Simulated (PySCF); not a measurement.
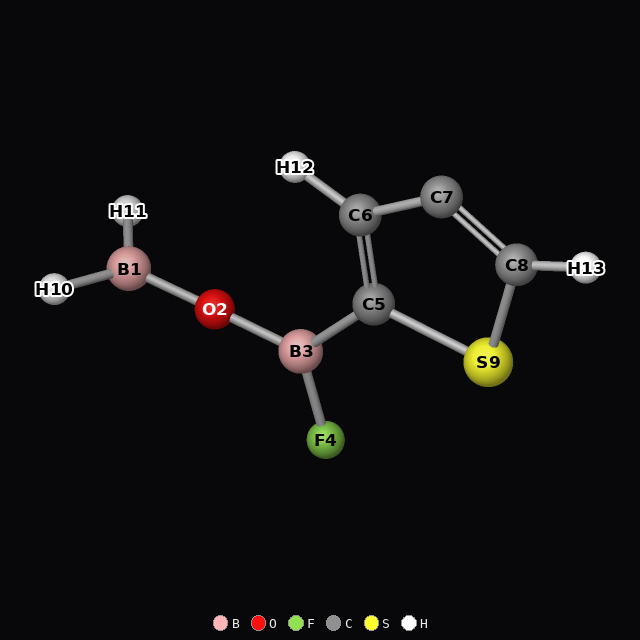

The species is neutral and a spin doublet. Computed geometry: GFN2-xTB optimisation. No frequency run is at hand to confirm it as a minimum. Level of theory: UKS B3LYP, pcH-1 on B C F H O S, non-relativistic (PySCF 2.14.0).

Give the isotropic hyperfine couplings (Fermi-contact term alone) of B1, O2, B3, F4, C5, C6, C7, C8, S9, H10, H11, H12, H13.

```csv
atom,isotope,a_iso (MHz)
B1,11B,−0.1
O2,17O,0.0
B3,11B,6.0
F4,19F,21.3
C5,13C,55.7
C6,13C,41.9
C7,13C,420.5
C8,13C,52.4
S9,33S,4.8
H10,1H,0.1
H11,1H,0.1
H12,1H,21.1
H13,1H,33.7
```

The geometry is semi-empirical. Around B such bond lengths and angles can be off by a tenth of an ångström or more and by several degrees, and values that hang on the shape move with them.

Time and hardware: the PySCF run behind this (13 atoms in its input) took 97 s (wall time) on one thread of Arm Neoverse V2, with a peak memory of 0.97 GiB. The host was shared, so the time is rough.
